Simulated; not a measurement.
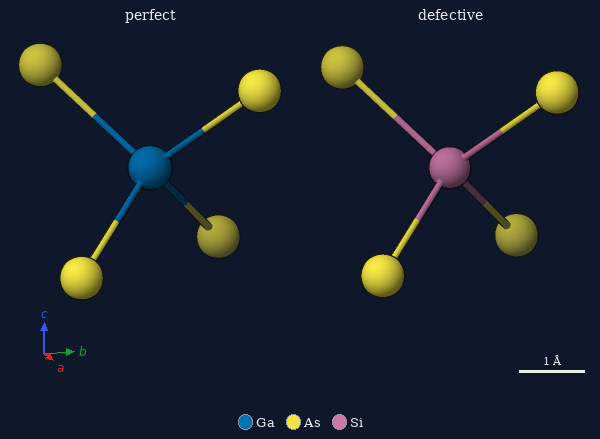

Left: perfect GaAs. Right: the same region with one point defect, after relaxing the atoms in a supercell of 64 sites. The picture is a ball-and-stick view of the atoms within 3.8 Å of one point, seen slightly off an axis.

Method: DFT, PBEsol, PAW, plane waves. (plane-wave cutoff 420 eV; k-point mesh 1 × 1 × 1; mesh shifted by (0.25, 0.25, 0.25); no spin polarisation) Fermi-Dirac smearing of 0.01 eV. A uniform background neutralises the charged cell. The axes drawn are those of the host's conventional cell.

Q: What kind of defect was made?

A: A gallium atom is replaced by silicon.

The charge state of the cell is +1.

Q: What does the relaxation do around it?

A: In the host the Ga atom has 4 As at 2.45 Å; the Si atom ends with 4 As at 2.40 Å. Of the host's atoms, an arsenic atom moves furthest from its site, by 0.06 Å.

Limits of the set-up: the cell is charged, on a uniform background, and energies carry no finite-size correction.

Cost: the PBEsol relaxation behind this (64 atoms in its input) needed 4.6 s of wall time on one NVIDIA GB200 GPU, with 8 threads of Arm Neoverse V2. The machine was shared, so the time is rough. The program was a development build.
